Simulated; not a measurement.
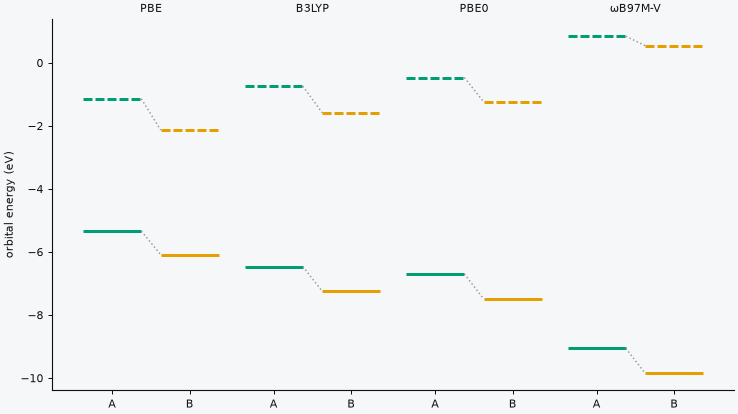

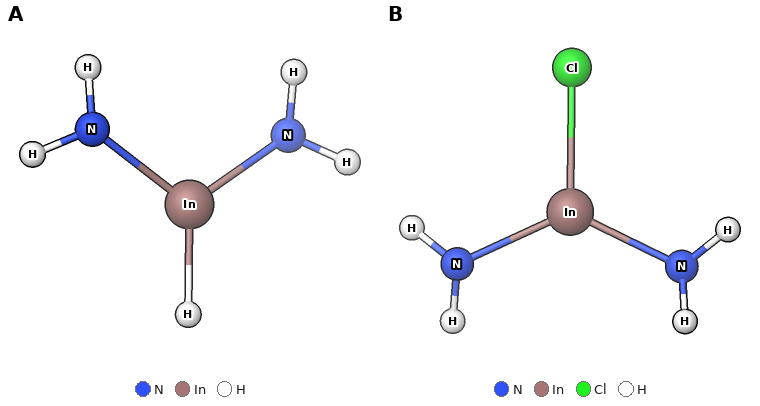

One change: A, InN₂H₅ (SMILES [NH2][InH][NH2]), becomes B, InN₂H₄Cl (SMILES [NH2][In]([NH2])[Cl]). H on In is replaced by Cl. HOMO (solid) and LUMO (dashed) computed in def2-TZVPP at PBE0-D4/def2-TZVP geometries, both minima by their frequencies, gas phase. Empty levels above zero depend strongly on the basis.

### What does the change do to HOMO and LUMO?

PBE: the HOMO falls by 0.75 eV, the LUMO falls by 1.00 eV, and the separation goes from 4.20 to 3.95 eV. B3LYP: the HOMO falls by 0.78 eV, the LUMO falls by 0.84 eV, and the separation goes from 5.72 to 5.66 eV. PBE0: the HOMO falls by 0.80 eV, the LUMO falls by 0.78 eV, and the separation goes from 6.23 to 6.25 eV. ωB97M-V: the HOMO falls by 0.80 eV, the LUMO falls by 0.30 eV, and the separation goes from 9.90 to 10.39 eV.

### Do the functionals agree on the effect?

They agree on the direction for both levels; the HOMO shift lies between −0.80 and −0.75 eV and the LUMO shift between −1.00 and −0.30 eV, while the separations themselves differ by up to 6.4 eV between functionals.

Note: core potentials past krypton; spin-orbit coupling is left out, and with In it can shift these values.
